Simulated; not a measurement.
**Single-point calculation, with input and output: HfSc2O2**

The run: single-point calculation of HfSc2O2 (5 atoms in the cell). Method and program: DFT PBE, scalar-relativistic, plane waves, PAW, no spin polarisation.

The structure was built on a prototype by a generator; it need not be a known phase. It belongs to a series of runs on one base structure; here: ThCr2Si2 type (I4/mmm, No. 139). Figures and captions count atoms from 1; the log counts them from 0 in places.

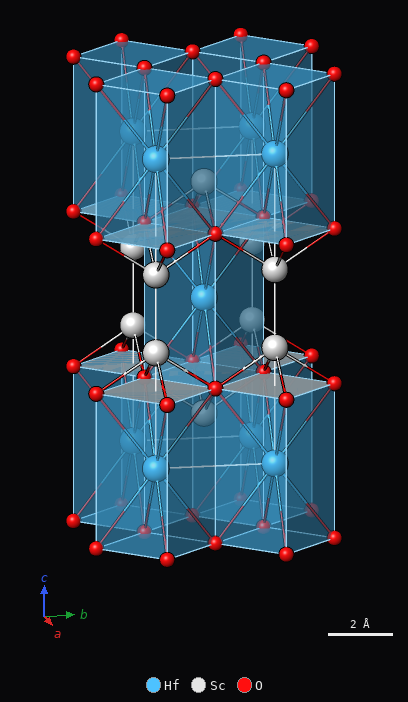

*The structure as given in the input (polyhedral view of the cell 2 times as large as that of the calculation, set on its symmetry axes, seen slightly off an axis; polyhedra are completed across the faces of the cell).*

Summary

| quantity | value |
| --- | --- |
| outcome | converged |
| space group (tolerance 0.01 Å) | I4/mmm (139) |
| electrons treated | 60 |
| free energy | −21128.9144 eV |
| Fermi energy | 14.760 eV |
| gap on the k-point mesh | none (metallic) |
| pressure | 5.64 GPa |
| largest force (length of the vector) | 5.848 eV/Å |
| hardware | 1 thread of Arm Neoverse V1, 24 GiB of memory available, shared host |
| wall time | 5.9 s |
| peak memory | 0.38 GiB |

Remarks

Spin–orbit coupling is left out, which matters for Hf.

Input
```yaml
crystal:
  lattice:
    - [-1.8983132719, 1.8983132719, 4.9807229412]
    - [1.8983132719, -1.8983132719, 4.9807229412]
    - [1.8983132719, 1.8983132719, -4.9807229412]
  atoms:
    - { symbol: Hf, position: [0.0, 0.0, 0.0] }
    - { symbol: Sc, position: [0.626, 0.626, 0.0] }
    - { symbol: Sc, position: [0.374, 0.374, 0.0] }
    - { symbol: O, position: [0.25, 0.75, 0.5] }
    - { symbol: O, position: [0.75, 0.25, 0.5] }
basis:
  ecutwfc: 420
kpoints:
  mp_grid: { grid: [6, 6, 6] }
hamiltonian:
  xc: pbe
scf:
  occupations: { method: gaussian, width: 0.1 }
  lower_state_search: "off"
output:
  forces: true
  stress: true
  eigenvalues: true
```

Run as:
```bash
dft run input.yaml --threads 1 --pin off --max-ram 2560MiB --backend cpu --events-out ev --progress --plain --runs-dir out
```

Output
```
basis.fft_grid_basis auto: the FFT boxes are laid along the combinations [[1, 0, 1], [0, 1, 1], [0, 0, 1]] of the cell's own vectors, 3.797, 3.797 and 5.658 Å long. The dense box has 27×27×40 points. Along the cell's own vectors, as sized, it would have 40×40×40, 2.19 times as many. Of the 16 symmetry operations that the crystal satisfies within crystal.symmetry.tolerance (time reversal apart; of a slab, those that keep its plane) the dense box along the cell's own vectors carries 16, and the one as laid loses 12 of those. basis.fft_grid_basis: typed keeps the cell's own vectors: state it where this run's energies or levels are differenced outside the engine with another run's, or held beside a run that keeps those vectors.
Engine: dft, aarch64-unknown-linux-gnu
Pseudopotentials: kind: paw
Pseudopotential: Hf, paw, valence charge 26, recommended cutoff 420 eV (normal), Hf.paw
Pseudopotential: Sc, paw, valence charge 11, recommended cutoff 420 eV (normal), Sc.paw
Pseudopotential: O, paw, valence charge 6, recommended cutoff 420 eV (normal), O.paw
Functional definition: PBE
  parameter kappa = 0.804
  parameter beta = 0.06672455060314922
  exchange = pbe_x(kappa = kappa, mu = beta*pi^2/3)
  correlation = pbe_c(beta = beta)
Crystal: 5 atoms, lattice volume = 71.794 Å³
Basis set: ecut = 420 eV, 1373 PW (Γ), FFT grids on a1+a3, a2+a3, a3, exchange–correlation on 54×54×80 points (8 copies of the dense FFT grid, shifted against one another)
Bands: 36, of which v1, the nominal top of the filled ones, is band 30 counted from 1 (29 counted from 0)
Symmetry: 16 space group operations
Space group: I4/mmm (ITA 139), of the structure as read, at distance tolerance 4.2e-5 Å
k-points: 30 of 216
Non-local potential: Hf, projectors of the file, l = 0: 3, l = 1: 2, l = 2: 2, l = 3: 3
Non-local potential: Sc, projectors of the file, l = 0: 3, l = 1: 2, l = 2: 3, l = 3: 1
Non-local potential: O, projectors of the file, l = 0: 2, l = 1: 2, l = 2: 1
PAW form: soft (Blöchl's): semilocal exchange-correlation on the pseudo side does not see the compensation charge
PAW one-centre angular grid: Hf, 590 points (default); XC on 64 Gauss nodes
PAW one-centre angular grid: Sc, 590 points (default); XC on 64 Gauss nodes
PAW one-centre angular grid: O, 110 points (default); XC on 64 Gauss nodes
Initial density: superposition of atomic densities (neutral atoms: chi_scale 0, normalization atom), corrected by the library's trained network
Initial wavefunctions: pseudopotential atomic-orbital guess
Functional: x = pbe(κ = 0.804, μ = 0.2195149727645171), c = pbe(β = 0.06672455060314922)
SCF iter   1: F=—  HF=-21128.956714 eV  |F-HF|=—  |Δ(HF+E_count)|=         —  Δρ=1.27e-2  dr2=1.41e-1  ethr=1.77e-3  ⟨swp⟩=4.2  Hψ=3505  notcnv=0
preconditioner: auto → Kerker (q_TF=auto, 2.648 Å⁻¹)  [metal: Δε(μ)=0.050 eV  Ē_g=16.776 eV  σ=0.100 eV  W_gap=0.26  n_scr=24 (ndim 8)  ℏωp=32.2 eV  f_vac=0.000  D(μ)=2.34/eV (n_scr^D=14)]
SCF iter   2: F=—  HF=-21128.932317 eV  |F-HF|=—  |Δ(HF+E_count)|=   2.44e-2  Δρ=7.59e-3  dr2=6.24e-2  ethr=2.35e-4  ⟨swp⟩=1.0  Hψ=1320  notcnv=0
SCF iter   3: F=—  HF=-21128.915614 eV  |F-HF|=—  |Δ(HF+E_count)|=   1.67e-2  Δρ=1.71e-3  dr2=3.18e-3  ethr=1.04e-4  ⟨swp⟩=2.0  Hψ=2053  notcnv=0  defer=2
SCF iter   4: F=—  HF=-21128.914926 eV  |F-HF|=—  |Δ(HF+E_count)|=   6.88e-4  Δρ=1.00e-3  dr2=1.24e-3  ethr=5.30e-6  ⟨swp⟩=2.0  Hψ=1949  notcnv=0  defer=2
SCF iter   5: F=—  HF=-21128.914416 eV  |F-HF|=—  |Δ(HF+E_count)|=   5.10e-4  Δρ=4.42e-4  dr2=2.96e-4  ethr=2.06e-6  ⟨swp⟩=2.0  Hψ=1518  notcnv=0  defer=2
SCF iter   6: F=—  HF=-21128.914390 eV  |F-HF|=—  |Δ(HF+E_count)|=   2.56e-5  Δρ=2.85e-4  dr2=5.18e-5  ethr=4.93e-7  ⟨swp⟩=2.1  Hψ=1385  notcnv=0  defer=2
SCF iter   7: F=—  HF=-21128.914357 eV  |F-HF|=—  |Δ(HF+E_count)|=   3.30e-5  Δρ=1.20e-4  dr2=1.20e-5  ethr=8.64e-8  ⟨swp⟩=2.0  Hψ=1588  notcnv=0  defer=26
SCF iter   8: F=—  HF=-21128.914357 eV  |F-HF|=—  |Δ(HF+E_count)|=   8.26e-7  Δρ=3.58e-5  dr2=9.22e-7  ethr=1.99e-8  ⟨swp⟩=2.2  Hψ=1561  notcnv=0  defer=26
SCF iter   9: F=-21128.914357 eV  HF=-21128.914357 eV  |F-HF|=9.33e-9  |Δ(HF+E_count)|=   3.31e-7  Δρ=1.11e-5  dr2=8.45e-8  ethr=1.67e-10  ⟨swp⟩=7.9  Hψ=4854  notcnv=0
SCF 1 converged in 9 iterations: F = -21128.914357 eV  dr2 = 8.45e-8
  greatest PAW one-centre occupation: 0.998 electrons in one spin orbital (limit 2), on the Hf atom at site 0 (counted from 0), in its partial waves of l = 3
```

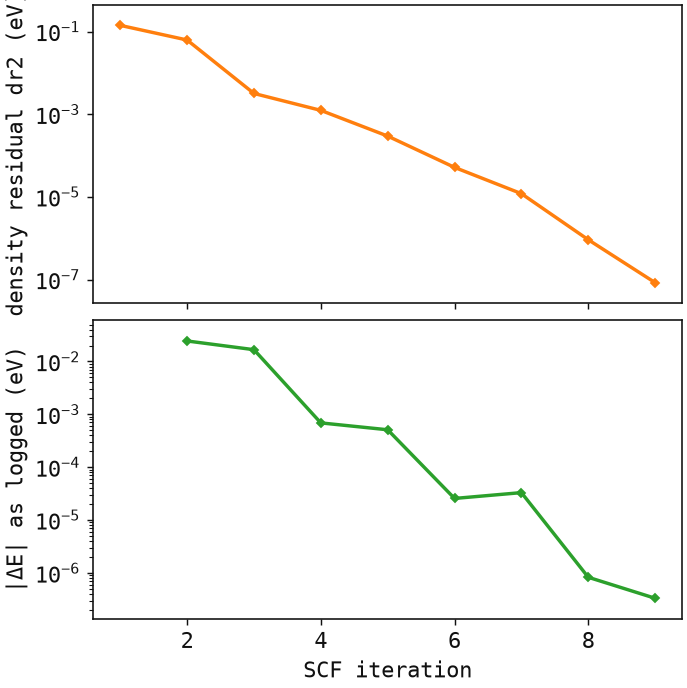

*Convergence of the self-consistent field: density residual dr2 and size of the energy change against the SCF iteration.*

The residual falls at every step.

```
SCF converged after 9 iterations
Free energy (F): -21128.914357 eV
Harris-Foulkes:  -21128.914357 eV  (|F-HF|=9.33e-9)
Internal energy: -21128.902016 eV  (E = F + TS)
E sigma→0 (E₀):  -21128.908187 eV
Entropy (-TS):   -0.012340 eV (-2.468 meV/atom)
Fermi energy:    14.759687 eV
--- Per-component energies (eV) ---
  E_band       = -266.626237
  E_kinetic    = 1303.692277
  E_local      = -7604.272388  (includes V_loc(G=0)·N_el)
  E_nonlocal   = -984.173526
  E_hartree    = 3307.589881
  E_xc         = -660.096583
  E_vxc        = -717.910129  (∫ρ·V_xc dr)
  E_paw        = -9153.418436  (= ΣΔE_a)
  E_vpaw       = 1120.851498  (= ΣTr[D̂ρ^β])
  E_aug_tail   = 0.004821  (compensation charges beyond the density's cutoff)
  E_ewald      = -7338.228063
  E_smearing   = -0.012340  (= −TS)
  E_closure    = 0.000000  (closes the sum)
  Σ components = -21128.914357   (vs F -21128.914357, Δ=0.00e0)
--- Forces (eV/Å), atoms counted from 1 ---
  atom   1  Hf     0.00000000     0.00000000     0.00000000
  atom   2  Sc     0.00000000     0.00000000     5.84836942
  atom   3  Sc     0.00000000    -0.00000000    -5.84836942
  atom   4  O      0.00000000     0.00000000     0.00000000
  atom   5  O      0.00000000     0.00000000     0.00000000
  max |Σ_I F_I| component: 1.78e-15 eV/Å
--- Stress (GPa, compression-positive) ---
        8.604382       0.000000       0.000000
        0.000000       8.604382      -0.000000
        0.000000       0.000000      -0.294242
  P = ⅓ Tr σ = 5.6382 GPa (56.382 kbar)
--- Band table (eV; the first three rows and the last of 30) ---
  k-point 0: bands = ["-47.8734", "-34.4146", "-34.2229", "-17.1189", "-16.2653", "-16.2653", "-13.6085", "-12.9977", "-12.9977", "-12.9378", "-12.9378", "-12.5143", "-4.0656", "-3.0166", "1.9872", "2.0315", "2.0315", "2.1335", "2.1589", "2.3924", "2.3924", "9.2017", "9.5243", "9.5243", "9.7169", "10.5751", "12.1139", "12.1139", "14.6820", "14.7801", "15.0752", "16.1611", "16.2485", "16.2485", "16.5631", "16.5631"]
  k-point 1: bands = ["-47.8726", "-34.4115", "-34.2226", "-17.1211", "-16.2853", "-16.2679", "-13.5745", "-13.0717", "-13.0053", "-12.9726", "-12.9310", "-12.5240", "-3.8893", "-3.1031", "1.9888", "2.0300", "2.0304", "2.1349", "2.1598", "2.3921", "2.3922", "9.3253", "9.4476", "9.9283", "10.1400", "10.3359", "12.0271", "12.2041", "14.3071", "14.5649", "15.3881", "15.6680", "15.7107", "15.9466", "16.8334", "17.0175"]
  k-point 2: bands = ["-47.8710", "-34.4044", "-34.2221", "-17.1161", "-16.3257", "-16.3096", "-13.5297", "-13.1380", "-13.0415", "-13.0186", "-12.9342", "-12.5441", "-3.5300", "-3.2627", "1.9912", "2.0269", "2.0283", "2.1380", "2.1594", "2.3921", "2.3924", "9.0373", "9.1125", "10.0087", "10.3703", "11.5405", "12.3214", "13.0244", "13.9334", "14.4124", "15.1818", "15.2181", "15.6684", "16.2003", "16.8274", "16.9841"]
  k-point 29: bands = ["-47.8734", "-34.4012", "-34.2370", "-17.1191", "-16.2664", "-16.2664", "-13.4741", "-13.0372", "-13.0372", "-12.8955", "-12.8955", "-12.6761", "-3.9795", "-3.0232", "1.9876", "2.0307", "2.0307", "2.1295", "2.1588", "2.3923", "2.3923", "7.9288", "9.5085", "9.5085", "10.3379", "12.1486", "12.1486", "12.2902", "13.0797", "14.8761", "15.6961", "16.2323", "16.2323", "16.4605", "16.5893", "16.5893"]
```

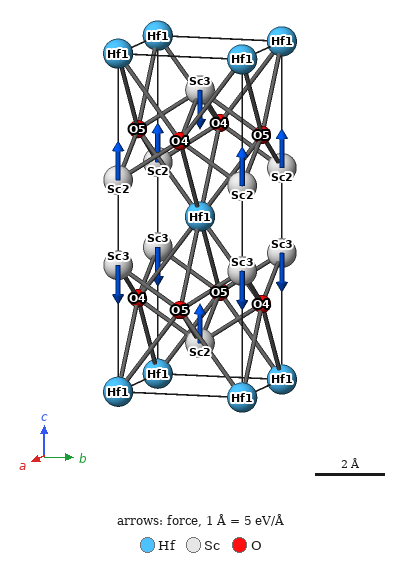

*Forces on the atoms as blue arrows (ball-and-stick view of the cell 2 times as large as that of the calculation, set on its symmetry axes, seen slightly off an axis; atoms are numbered from 1 in the order of the input).*

The largest act on Sc2, Sc3 (5.85 eV/Å). The geometry is not a stationary point of this energy.
